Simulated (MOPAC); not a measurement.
**AM1 run of CH4AlNO (SMILES C1[NH][AlH][O]1)**

What is the adiabatic ionisation energy of CH4AlNO at AM1? 

The calculation is run with MOPAC 23.2.5.

6 further runs of the same task are left out: 6 set aside as unsound or not needed.

## (1) Starting point

CH4AlNO has 8 atoms, charge 0, and is taken as a singlet. SMILES: `C1[NH][AlH][O]1`. All atoms were displaced at random from a relaxed shape. The run starts from this shape.

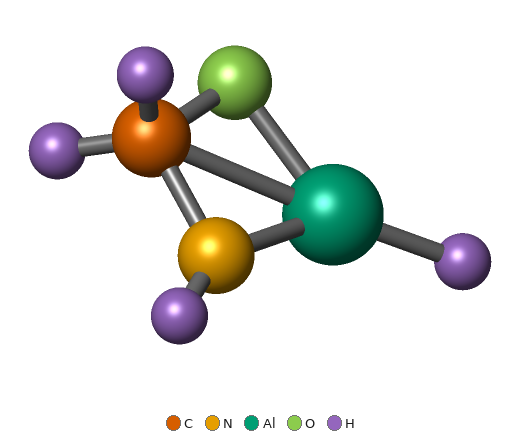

The structure, seen from a chosen angle (carbon orange, nitrogen amber, aluminium teal, oxygen green, hydrogen purple).

## (2) A geometry optimisation at AM1

File mol.mop:

```
AM1 DISP BONDS MULLIK CYCLES=300 GNORM=0.01 AUX(PRECISION=6) THREADS=1
CH4AlNO

C     -0.275685     0.764936    -0.428886
N      0.584275     0.261068     0.640410
Al     0.027783    -1.349947     0.205349
O     -0.836707    -0.429066    -0.988578
H      0.332241     1.271679    -1.186660
H     -1.068660     1.430220    -0.096240
H      1.124336     0.882063     1.224576
H      0.180271    -2.882799     0.584040
```

Launch:

```
mopac mol.mop
```

mol.out:

```text
MOPAC v23.2.5
AM1 CALCULATION RESULTS
[...]
 *  GNORM      - EXIT WHEN GRADIENT NORM DROPS BELOW 0.010
[...]
           Empirical Formula: C H4 N O Al  =     8 atoms
      MOLECULAR POINT GROUP   :   Cs
[...]
 CYCLE:     1 TIME:   0.008 TIME LEFT:  2.00D  GRAD.:   123.063 HEAT: -37.49039
[...]
 CYCLE:    47 TIME:   0.008 TIME LEFT:  2.00D  GRAD.:     0.011 HEAT: -50.13260
[...]
     SCF FIELD WAS ACHIEVED
[...]
                              SUM =        -50.13260 KCAL/MOL = FINAL HEAT OF FORMATION
          TOTAL ENERGY            =       -760.88133 EV
          ELECTRONIC ENERGY       =      -2067.89946 EV
          CORE-CORE REPULSION     =       1307.01812 EV
          COSMO AREA              =        104.41 SQUARE ANGSTROMS
          COSMO VOLUME            =         92.17 CUBIC ANGSTROMS
          GRADIENT NORM           =          0.01070          =       0.00378 PER ATOM
          IONIZATION POTENTIAL    =          9.866362 EV
          HOMO LUMO ENERGIES (EV) =         -9.866  0.363
          NO. OF FILLED LEVELS    =         11
          MOLECULAR WEIGHT        =         73.0302         POINT GROUP:  Cs
[...]
                             CARTESIAN COORDINATES
   1    C       -0.268410824     0.806229500    -0.450094493
   2    N        0.532661374     0.200435160     0.606725499
   3   Al        0.058536742    -1.375644013     0.238087143
   4    O       -0.824062433    -0.408557790    -0.966450561
   5    H        0.333944550     1.324754206    -1.243765013
   6    H       -1.087118848     1.479185709    -0.077985915
   7    H        1.076723100     0.759200437     1.195659856
   8    H        0.202438428    -2.727248679     0.593044469
           Empirical Formula: C H4 N O Al  =     8 atoms
      MOLECULAR POINT GROUP   :   Cs
[...]
              NET ATOMIC CHARGES AND DIPOLE CONTRIBUTIONS
  ATOM NO.   TYPE          CHARGE      No. of ELECS.   s-Pop       p-Pop
    1          C           0.094318        3.9057     1.23137     2.67432
    2          N          -0.518295        5.5183     1.52776     3.99054
    3         Al           0.530470        2.4695     0.96862     1.50091
    4          O          -0.430222        6.4302     1.88476     4.54546
    5          H           0.083403        0.9166     0.91660
    6          H           0.083385        0.9166     0.91662
    7          H           0.186390        0.8136     0.81361
    8          H          -0.029448        1.0294     1.02945
 DIPOLE           X         Y         Z       TOTAL
 POINT-CHG.     1.038    -0.606     1.346     1.805
 HYBRID         0.338     1.173     0.256     1.247
 SUM            1.376     0.567     1.602     2.187
[...]
 * JOB ENDED NORMALLY *
[...]
```

It took 0.1 s on 1 thread of Arm Neoverse N1, shared host.

Step by step:

| step | energy from the first frame kept (eV) | largest force (eV/Å) |
| --- | --- | --- |
| 0 | 0.0000 | 3.3548 |
| 2 | -0.4824 | 1.4504 |
| 4 | -0.5275 | 0.6224 |
| 6 | -0.5371 | 0.5624 |
| 8 | -0.5445 | 0.3197 |
| 10 | -0.5470 | 0.1678 |
| 12 | -0.5478 | 0.0540 |
| 14 | -0.5480 | 0.0281 |
| 16 | -0.5481 | 0.0122 |
| 18 | -0.5481 | 0.0069 |
| 20 | -0.5482 | 0.0075 |
| 22 | -0.5482 | 0.0086 |
| 24 | -0.5482 | 0.0047 |
| 26 | -0.5482 | 0.0021 |
| 28 | -0.5482 | 0.0021 |
| 30 | -0.5482 | 0.0016 |
| 32 | -0.5482 | 0.0012 |
| 34 | -0.5482 | 0.0004 |
| 36 | -0.5482 | 0.0004 |
| 38 | -0.5482 | 0.0003 |
| 40 | -0.5482 | 0.0003 |
| 42 | -0.5482 | 0.0003 |
| 44 | -0.5482 | 0.0003 |
| 46 | -0.5482 | 0.0003 |

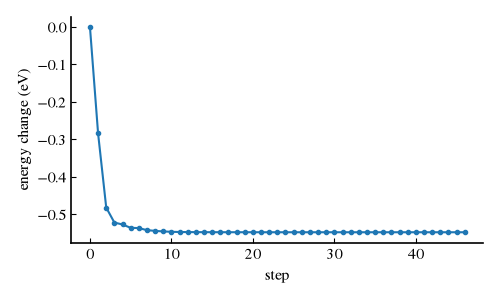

Energy along the run.

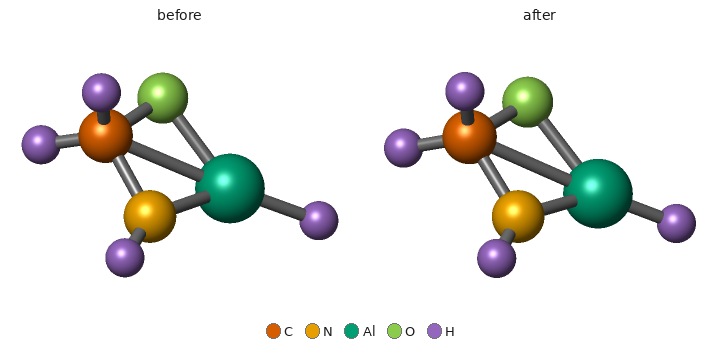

Before and after, at one scale.

After the run. Bond lengths: C1–N2 1.458 Å, N2–Al3 1.687 Å, C1–O4 1.432 Å, Al3–O4 1.779 Å, C1–H5 1.123 Å, C1–H6 1.123 Å, N2–H7 0.977 Å, Al3–H8 1.405 Å. Some angles: C1–N2–Al3 94.3°, N2–C1–O4 97.0°, N2–Al3–O4 77.3°, C1–O4–Al3 91.4°, C1–N2–H7 120.3°, Al3–N2–H7 145.3°, N2–C1–H5 114.2°, N2–C1–H6 114.2°, O4–C1–H5 110.2°, O4–C1–H6 110.2°.

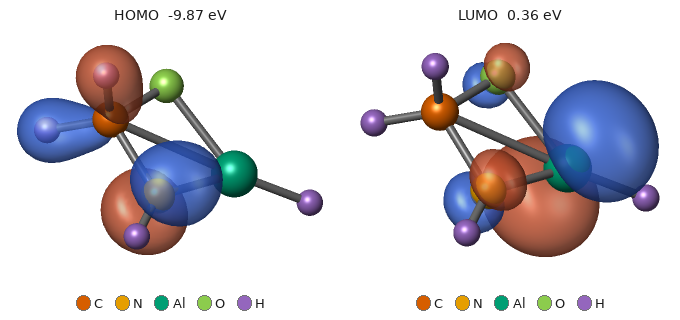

Frontier orbitals of this run, surfaces at ±0.2 Å^-3/2.

## (3) The doublet cation: a structure relaxation at AM1

File mol.mop:

```
AM1 DISP DOUBLET GNORM=0.05 CHARGE=1 CYCLES=300 THREADS=1 AUX(PRECISION=6)
optimise of CH4AlNO

C -0.268411 1 0.806229 1 -0.450094 1
N 0.532661 1 0.200435 1 0.606725 1
Al 0.058537 1 -1.375644 1 0.238087 1
O -0.824062 1 -0.408558 1 -0.966451 1
H 0.333945 1 1.324754 1 -1.243765 1
H -1.087119 1 1.479186 1 -0.077986 1
H 1.076723 1 0.759200 1 1.195660 1
H 0.202438 1 -2.727249 1 0.593044 1
```

Launch:

```
mopac mol.mop
```

mol.out, shortened:

```text
MOPAC v23.2.5
AM1 CALCULATION RESULTS
[...]
 *  GNORM      - EXIT WHEN GRADIENT NORM DROPS BELOW 0.050
[...]
           Empirical Formula: C H4 N O Al  =     8 atoms
      MOLECULAR POINT GROUP   :   Cs
[...]
 CYCLE:     1 TIME:   0.008 TIME LEFT:  2.00D  GRAD.:   133.108 HEAT:  157.3050
[...]
 CYCLE:    30 TIME:   0.008 TIME LEFT:  2.00D  GRAD.:     0.044 HEAT:  150.4899
[...]
     SCF FIELD WAS ACHIEVED
[...]
                              SUM =        150.48985 KCAL/MOL = FINAL HEAT OF FORMATION
          TOTAL ENERGY            =       -752.18152 EV
          ELECTRONIC ENERGY       =      -2053.94912 EV
          CORE-CORE REPULSION     =       1301.76760 EV
          COSMO AREA              =        105.37 SQUARE ANGSTROMS
          COSMO VOLUME            =         93.23 CUBIC ANGSTROMS
          GRADIENT NORM           =          0.04376          =       0.01547 PER ATOM
          IONIZATION POTENTIAL    =         16.409117 EV
          ALPHA SOMO LUMO (EV)    =        -16.409 -5.281
          BETA  SOMO LUMO (EV)    =        -16.593 -7.641
          NO. OF ALPHA ELECTRONS  =         11
          NO. OF BETA  ELECTRONS  =         10
          MOLECULAR WEIGHT        =         73.0302         POINT GROUP:  Cs
[...]
                             CARTESIAN COORDINATES
[...]
              NET ATOMIC CHARGES AND DIPOLE CONTRIBUTIONS
  ATOM NO.   TYPE          CHARGE      No. of ELECS.   s-Pop       p-Pop
    1          C           0.020519        3.9795     1.25478     2.72470
    2          N          -0.184613        5.1846     1.61313     3.57148
    3         Al           0.913928        2.0861     0.98593     1.10014
    4          O          -0.407380        6.4074     1.87995     4.52743
    5          H           0.200445        0.7996     0.79956
    6          H           0.200364        0.7996     0.79964
    7          H           0.251425        0.7486     0.74857
    8          H           0.005313        0.9947     0.99469
 DIPOLE           X         Y         Z       TOTAL
 POINT-CHG.     2.247     0.021     2.747     3.549
 HYBRID         0.299     1.413     0.174     1.455
 SUM            2.546     1.433     2.921     4.131
[...]
                    (S**2)  =    0.760815
[...]
 * JOB ENDED NORMALLY *
[...]
```

It took 0.1 s on 1 thread of Arm Neoverse N1, shared host.

Steps, from the record of the run:

| step | energy from the first frame kept (eV) | largest force (eV/Å) |
| --- | --- | --- |
| 0 | 0.0000 | 4.3982 |
| 2 | -0.2621 | 1.3435 |
| 4 | -0.2729 | 0.8579 |
| 6 | -0.2913 | 0.4914 |
| 8 | -0.2942 | 0.1304 |
| 10 | -0.2949 | 0.0650 |
| 12 | -0.2952 | 0.0292 |
| 14 | -0.2954 | 0.0197 |
| 16 | -0.2955 | 0.0083 |
| 18 | -0.2955 | 0.0095 |
| 20 | -0.2955 | 0.0124 |
| 22 | -0.2955 | 0.0032 |
| 24 | -0.2955 | 0.0025 |
| 26 | -0.2955 | 0.0028 |
| 28 | -0.2955 | 0.0015 |
| 29 | -0.2955 | 0.0011 |

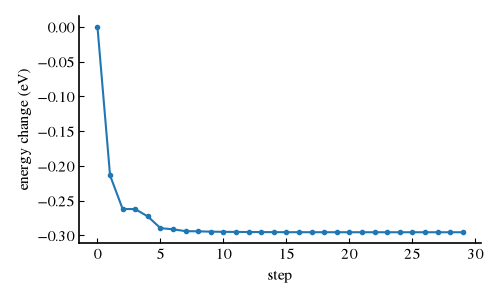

Energy along the run.

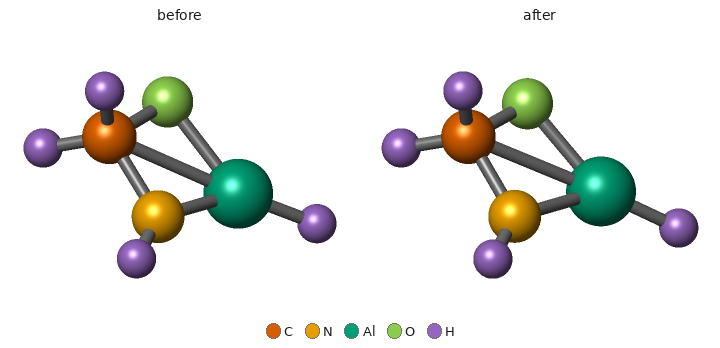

Before and after, at one scale.

After the run. Bond lengths: C1–N2 1.441 Å, N2–Al3 1.820 Å, C1–O4 1.420 Å, Al3–O4 1.754 Å, C1–H5 1.135 Å, C1–H6 1.135 Å, N2–H7 0.994 Å, Al3–H8 1.401 Å. Some angles: C1–N2–Al3 92.6°, N2–C1–O4 97.3°, N2–Al3–O4 73.9°, C1–O4–Al3 96.2°, C1–N2–H7 122.0°, Al3–N2–H7 145.4°, N2–C1–H5 113.6°, N2–C1–H6 113.5°, O4–C1–H5 111.2°, O4–C1–H6 111.2°.

## (4) Outcome

At AM1:

```
                                                               quantity           value
                                    run 1, AM1: total energy at the end    -27.96187 Eh
                                              run 1, AM1: dipole moment          2.19 D
                                                run 1, AM1: HOMO energy        -9.87 eV
                                                run 1, AM1: LUMO energy         0.36 eV
                                              run 1, AM1: HOMO–LUMO gap        10.23 eV
                                          run 1, AM1: heat of formation  -50.1 kcal/mol
                                doublet cation: total energy at the end    -27.64216 Eh
                             doublet cation: HOMO energy (over α and β)       -16.41 eV
                             doublet cation: LUMO energy (over α and β)        -7.64 eV
                                      doublet cation: heat of formation  150.5 kcal/mol
                                                   doublet cation: ⟨S²⟩           0.761
adiabatic ionisation energy (to the doublet cation, no zero-point term)        8.700 eV
```

The adiabatic ionisation energy (to the doublet cation, no zero-point term) is 8.70 eV (201 kcal/mol). The optimisation (run 1, AM1) took 46 steps and changed the energy by -0.548 eV. Mulliken charges (run 1, AM1) run from -0.71 on N2 to +0.74 on Al3. The optimisation (doublet cation) took 29 steps and changed the energy by -0.296 eV.
